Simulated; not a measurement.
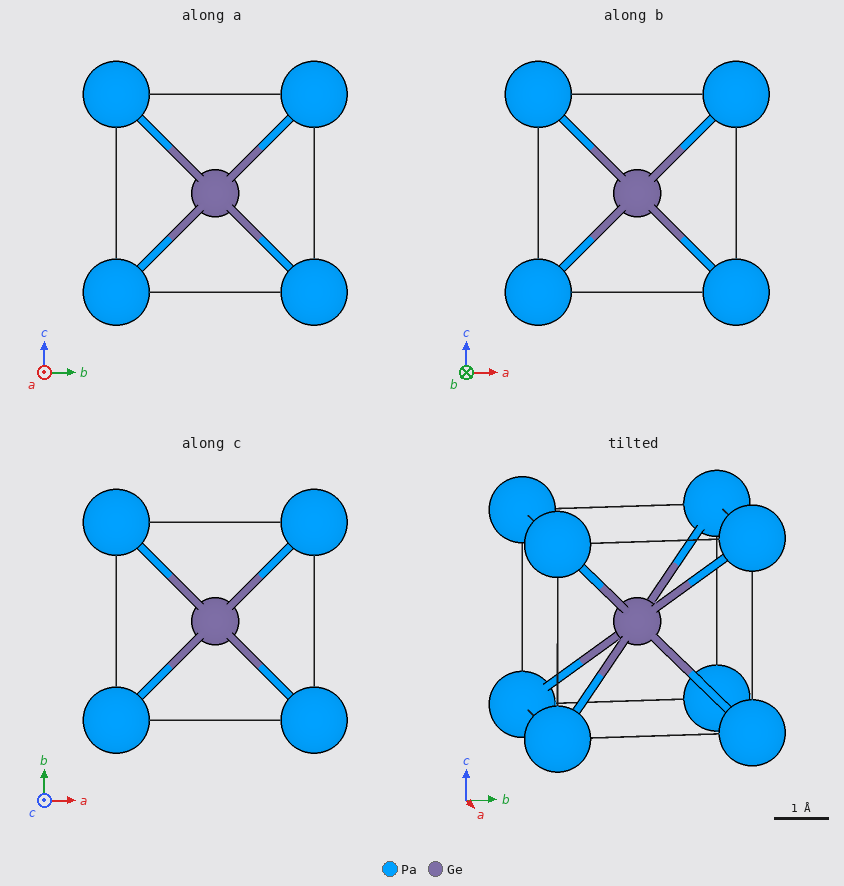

The figure gives a ball-and-stick picture of the atoms, viewed along the a axis, along the b axis, along the c axis and slightly off an axis. Lines trace the edges of the conventional unit cell.

Lattice parameters: a = 3.6853 Å, b = 3.6853 Å, c = 3.6853 Å, α = 90.000°, β = 90.000°, γ = 90.000°.

Record the structure as a CIF with its space group and independent sites.

Answer.
```cif
data_structure
_symmetry_space_group_name_H-M 'P m -3 m'
_symmetry_Int_Tables_number 221
_cell_length_a 3.6853
_cell_length_b 3.6853
_cell_length_c 3.6853
_cell_angle_alpha 90.000
_cell_angle_beta 90.000
_cell_angle_gamma 90.000
_cell_volume 50.05
loop_
_atom_site_label
_atom_site_type_symbol
_atom_site_symmetry_multiplicity
_atom_site_Wyckoff_symbol
_atom_site_fract_x
_atom_site_fract_y
_atom_site_fract_z
_atom_site_occupancy
Pa1 Pa 1 a 0.0000 0.0000 0.0000 1
Ge1 Ge 1 b 0.5000 0.5000 0.5000 1
```

Origin of the cell: a structure type filled with these elements by a generator (whether the compound takes this form wasn't checked). Earlier steps of the study may have refined or changed the cell and positions. It went into a calculation with the program.

At this level of theory the cell isn't at rest (stretched, at -14 GPa), so its distances can differ from those at equilibrium, the more so the softer the solid.

The PBEsol single point behind this (2 atoms in its input) took 1.7 s on 4 threads of Intel Xeon 6975P-C (Granite Rapids). Launch command: `dft run input.yaml --threads 4 --pin off --max-ram 4096MiB --backend cpu --events-out ev --progress --plain --runs-dir out`. The host was shared, so the time is rough. The program was a development build.
